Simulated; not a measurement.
CH₅BOSi: single-point calculation

- system: CH₅BOSi, SMILES B[SiH2]C=O
- method: MP2/def2-SVP, RHF

The geometry was optimised with B3LYP/def2-SVP.

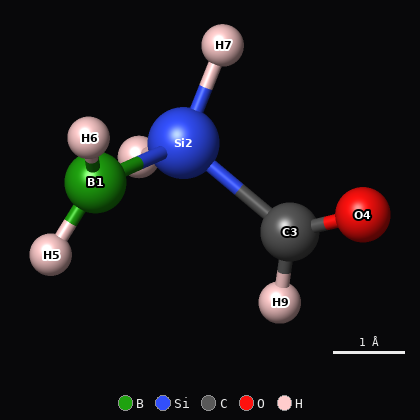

*The input geometry (ball-and-stick view, seen at a tilt; atoms are numbered from 1 in the order of the input).*

### Input file
```yaml
crystal:
  periodic: [false, false, false]
  atoms:
    - {symbol: B, position_ang: [-0.941398, 0.862601, -1.059533]}
    - {symbol: Si, position_ang: [0.585010, -0.298595, -0.443514]}
    - {symbol: C, position_ang: [0.336940, -0.504421, 1.489784]}
    - {symbol: O, position_ang: [0.902689, 0.183262, 2.302820]}
    - {symbol: H, position_ang: [-2.062445, 0.417535, -1.082078]}
    - {symbol: H, position_ang: [-0.785463, 2.019739, -1.357328]}
    - {symbol: H, position_ang: [1.949382, 0.253306, -0.672549]}
    - {symbol: H, position_ang: [0.490366, -1.676375, -1.020743]}
    - {symbol: H, position_ang: [-0.386479, -1.303253, 1.826242]}
basis:
  gaussian:
    orbitals: def2-SVP
correlation:
  method: mp2
  frozen_orbitals: {B: 1, C: 1, H: 0, O: 1, Si: 5}
```

Machine: 1 thread of Arm Neoverse V1, 112 GiB of memory available, shared host.

Run as:
```bash
dft run molecule.yaml --threads 1 --pin off --max-ram 3480MiB --events-out events.jsonl --progress --plain --runs-dir runs
```

### Log
```
Functional definition: HF
  name "HF"
  exchange = exact_x
  correlation = 0
845 factors; integrals over basis functions are off by at most 1.1e-3 eV
mean field evaluation 1: about -11670.2738 eV, gradient 3.3e1 eV
mean field evaluation 2: about -11670.3175 eV, gradient 3.3e1 eV
mean field evaluation 4: about -11673.3597 eV, gradient 3.6e0 eV
mean field evaluation 8: about -11673.4537 eV, gradient 3.9e-1 eV
mean field -11673.45494086 eV, -428.9915565245 hartree, gradient 9.0e-6 eV, S^2 0.000000; 0 other end points of the search recorded, 0 dependent functions left out
8 core orbitals not correlated: weight in the atoms' cores, before any rotation towards them, 1.000 or more for the frozen orbitals, at most 0.000 for the correlated occupied ones
reference -11673.45494086 eV, -428.9915565245 hartree; 11, 11 occupied and 66, 66 virtual orbitals, 845 factors
second order -13.25542700 eV of doubles, -0.00000000 eV of singles
Total energy: -11686.71036785 eV, -429.4786844818 hartree
```

### Summary

```csv
quantity,value
outcome,converged
total energy,−429.478684 hartree
SCF energy,−428.991557 hartree
MP2 energy,−429.478684 hartree
correlation energy,−0.487128 hartree
basis functions,85
SCF solution under orbital rotations,stable
wall time,1.2 s
peak memory,0.12 GiB
```
